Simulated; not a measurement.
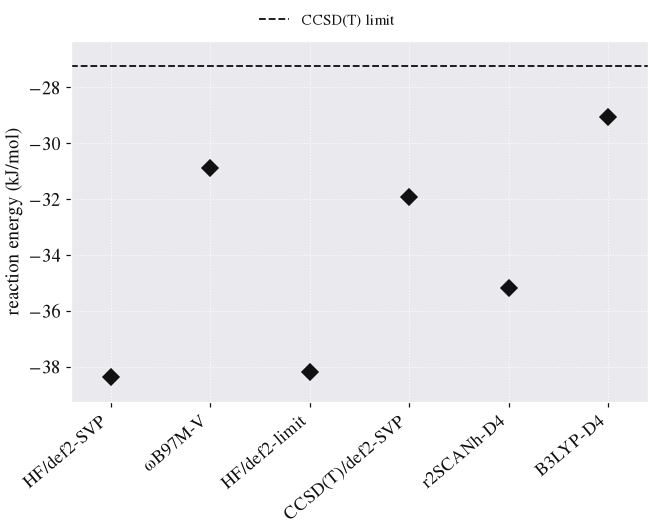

Electronic reaction energy of CH₇BGaN (C[B](N)[GaH2]) + PH₃ (P) → CH₇BNP (CB(N)P) + GaH₃ ([GaH3]) (SMILES in brackets) at several levels (functionals in def2-TZVPP unless a basis is named), isolated molecules at PBE0-D4 triple-zeta geometries, minima by their frequencies, no zero-point or thermal terms. The line is frozen-core CCSD(T) at the basis limit (MP2 extrapolated from triple and quadruple zeta, plus CCSD(T) less MP2 in a smaller set). The distance of HF/def2-SVP and CCSD(T)/def2-SVP to the limit includes basis error.

What do zero-point energy and temperature add?

Answer. Zero-point change −1.1 kJ/mol; at 298.15 K and 1 bar the CCSD(T) limit plus thermal terms gives an enthalpy of reaction of −29.6 and a free energy of −25.2 kJ/mol (harmonic PBE0-D4 modes, ideal gas).

Give the values.

Answer.
| level | kJ/mol | less CCSD(T) limit |
| --- | --- | --- |
| HF/def2-SVP | −38.4 | −11.1 |
| ωB97M-V | −30.9 | −3.7 |
| HF/def2-limit | −38.2 | −11.0 |
| CCSD(T)/def2-SVP | −31.9 | −4.7 |
| r2SCANh-D4 | −35.2 | −8.0 |
| B3LYP-D4 | −29.1 | −1.8 |
| CCSD(T) limit | −27.2 | 0.0 |

Known limits of this run: no scalar relativity up to krypton; outer-core shells are correlated without core-valence functions, which makes the correlated values less sure.
